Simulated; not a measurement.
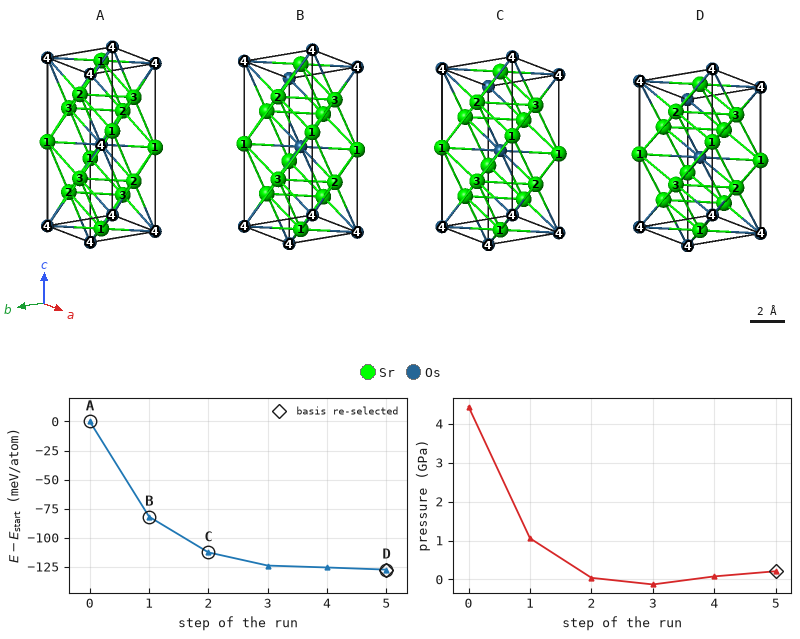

Frames of a relaxation of solid Sr3Os (built on the TiAl3 (D0_22)_139 type) (coarse preliminary run), marked on the history of the run. A ball-and-stick model of the conventional cell (2 times the calculation's cell), seen from a free direction. Lengths and directions refer to the drawn axes.

Case: TiAl3 (D0_22) type (I4/mmm, No. 139).

Computed with DFT PBE, scalar-relativistic, plane waves, PAW.

Input
```yaml
crystal:
  lattice:
    - [-2.3197825835, 2.3197825835, 5.1818520048]
    - [2.3197825835, -2.3197825835, 5.1818520048]
    - [2.3197825835, 2.3197825835, -5.1818520048]
  atoms:
    - { symbol: Sr, position: [0.5, 0.5, 0.0] }
    - { symbol: Sr, position: [0.25, 0.75, 0.5] }
    - { symbol: Sr, position: [0.75, 0.25, 0.5] }
    - { symbol: Os, position: [0.0, 0.0, 0.0] }
basis:
  ecutwfc: 420
kpoints:
  mp_grid: { grid: [6, 6, 6] }
hamiltonian:
  xc: pbe
scf:
  occupations: { method: gaussian, width: 0.1 }
  lower_state_search: "off"
output:
  forces: true
  stress: true
  eigenvalues: true
relax:
  adjacent_minimum: "off"
  f_tol: 0.04
  max_steps: 70
  cell: { stress_tol: 0.4 }
```

Command:
```bash
dft run input.yaml --threads 1 --pin off --max-ram 2560MiB --backend cpu --events-out ev --progress --plain --runs-dir out
```

> Describe the path.

The atoms keep their places relative to the cell (all moves are under 0.005 Å). Cell: a = b 4.640 → 5.211 Å (+12.3 %), c 10.364 → 9.007 Å (−13.1 %). Volume +9.6 %. Among the contacts that change: Sr1–Os4 3.281 → 3.684 Å, Sr2–Sr3 3.281 → 3.684 Å, Sr1–Sr2 3.478 → 3.444 Å, Sr2–Os4 3.478 → 3.444 Å. The space group stays I4/mmm (No. 139). The energy falls by 127 meV per atom in 4 accepted moves (5 points after the start). All forces vanish by symmetry, so only the cell relaxes. Pressure: 4.44 GPa at the start and 0.21 GPa at the end. The SCF was repeated once at an unchanged geometry on a basis and grid sized afresh for the cell, which shifted the energy by 1.8 meV per atom at most. From step 0 to 1: volume +8.2 %, energy −82.0 meV per atom. From step 1 to 2: volume +2.5 %, energy −30.7 meV per atom. From step 2 to 5: volume −1.1 %, energy −14.8 meV per atom.

| step | E − E(0), meV/atom | pressure, GPa | volume, Å³/atom | note |
| --- | --- | --- | --- | --- |
| 0 | 0.00 | 4.44 | 27.886 |  |
| 1 | -81.95 | 1.06 | 30.165 |  |
| 2 | -112.66 | 0.04 | 30.907 |  |
| 3 | -123.98 | -0.13 | 30.868 |  |
| 4 | -125.63 | 0.08 | 30.567 |  |
| 5 | -127.48 | 0.21 | 30.567 | same geometry, new basis |

Cost: the PBE cell relaxation behind this (4 atoms in its input) needed 31 s of wall time on one thread of Arm Neoverse V1, with a peak memory of 0.43 GiB. The host was shared with other jobs. The program was a development build.
